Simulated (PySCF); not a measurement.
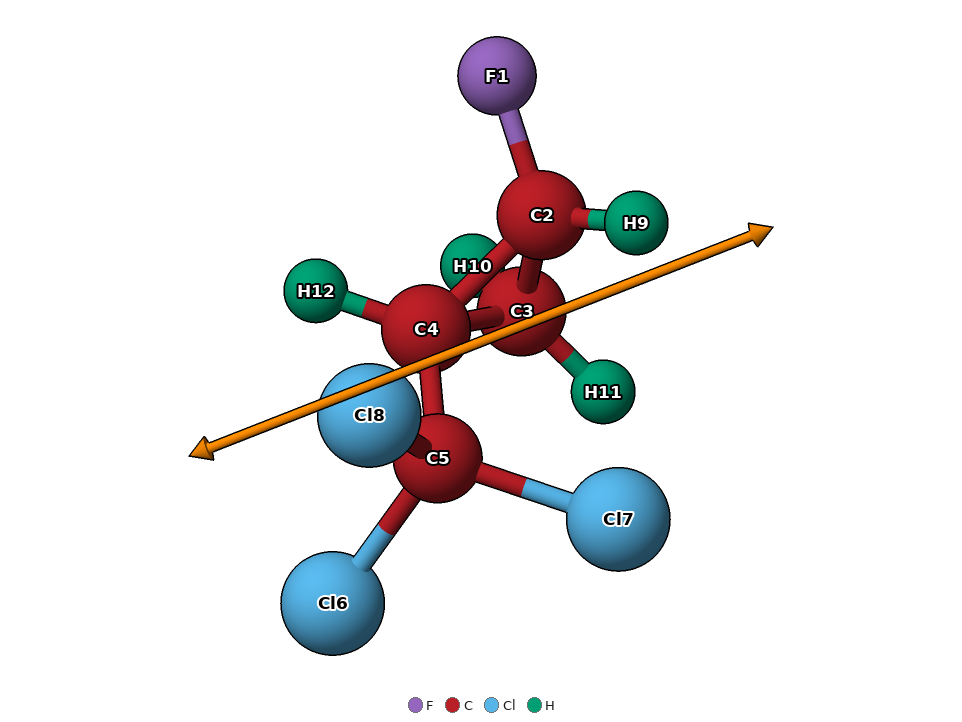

The double arrow shows the direction of the transition dipole to excited singlet state 4 (its length means nothing). The geometry was computed by an optimisation with GFN2-xTB. No frequency run is at hand to confirm it as a minimum. Method: TDDFT PBE0/def2-SVPD, vertical, gas phase, core orbitals frozen in the response (PySCF 2.14.0).

Give its energy, strength and character.

7.01 eV (177 nm), oscillator strength 0.016, mainly HOMO−3 → LUMO (weight 0.71); transition dipole 0.78 D.

Cost: a run of the TDDFT PBE0/def2-SVPD calculation behind this (12 atoms in its input) took 28 s on one thread of Arm Neoverse V2, with a peak memory of 0.85 GiB. The host was shared, so the time is rough.
